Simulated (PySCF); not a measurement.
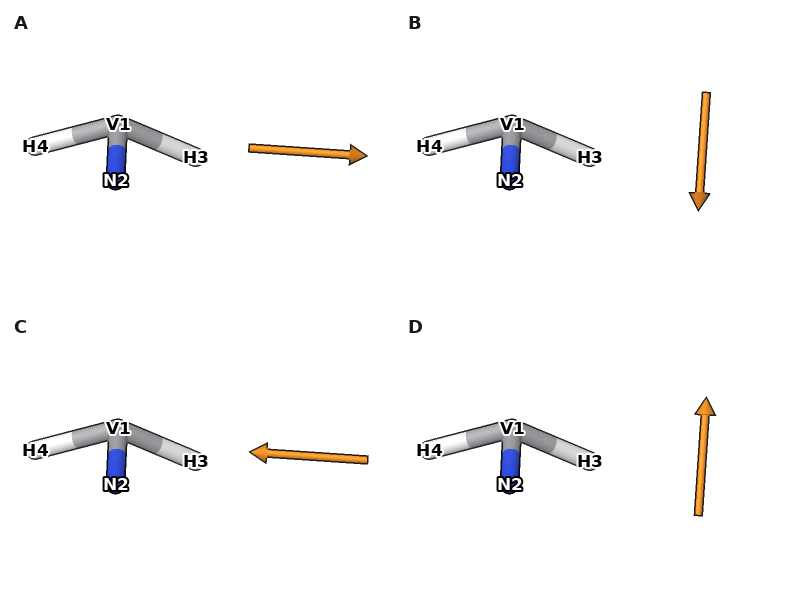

The same molecule four times, each with an arrow. The species is neutral and a spin singlet. Computed geometry: PBE0/def2-TZVP optimisation. Method: RKS-based PBE0, V def2-TZVP, N def2-TZVP, H def2-TZVP; non-relativistic; density fitting (PySCF 2.14.0).

Question: Which arrow points along the dipole moment, from the negative to the positive end?

Answer: D. The dipole moment is 4.38 D; it points from the side of N2 to the side of V1 (the outermost atoms at the two ends).

The search tried a few shapes and spins; others may lie lower.

Run time: the PySCF run behind this (4 atoms in its input) needed 16 s of wall time on 4 threads (processor not recorded).
